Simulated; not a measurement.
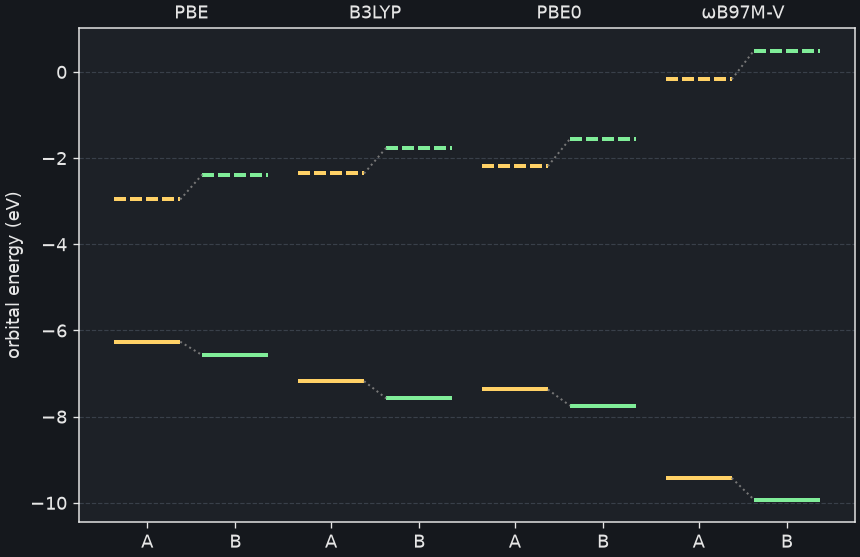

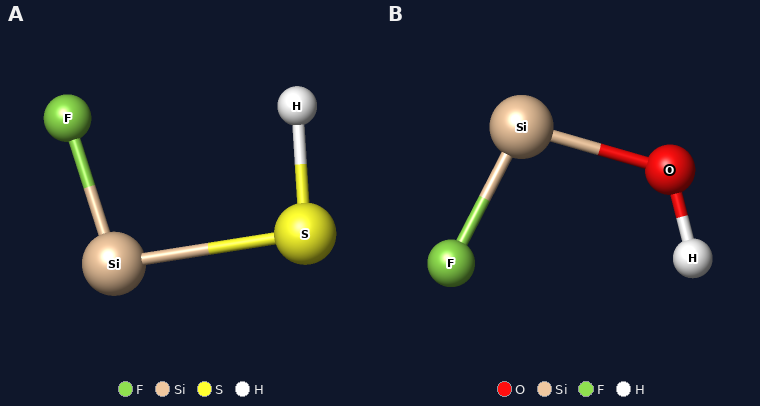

One change: A, SiHSF (SMILES F[Si]S), becomes B, SiHOF (SMILES O[Si]F). SH on Si is replaced by OH. HOMO (solid) and LUMO (dashed) computed in def2-TZVPP at PBE0-D4/def2-TZVP geometries, both minima by their frequencies, gas phase. Empty levels above zero depend strongly on the basis.

What does the change do to HOMO and LUMO?

PBE: the HOMO falls by 0.31 eV, the LUMO rises by 0.58 eV, and the separation goes from 3.30 to 4.19 eV. B3LYP: the HOMO falls by 0.40 eV, the LUMO rises by 0.59 eV, and the separation goes from 4.82 to 5.81 eV. PBE0: the HOMO falls by 0.38 eV, the LUMO rises by 0.63 eV, and the separation goes from 5.18 to 6.19 eV. ωB97M-V: the HOMO falls by 0.50 eV, the LUMO rises by 0.66 eV, and the separation goes from 9.25 to 10.41 eV.

Do the functionals agree on the effect?

They agree on the direction for both levels; the HOMO shift lies between −0.50 and −0.31 eV and the LUMO shift between 0.58 and 0.66 eV, while the separations themselves differ by up to 6.2 eV between functionals.
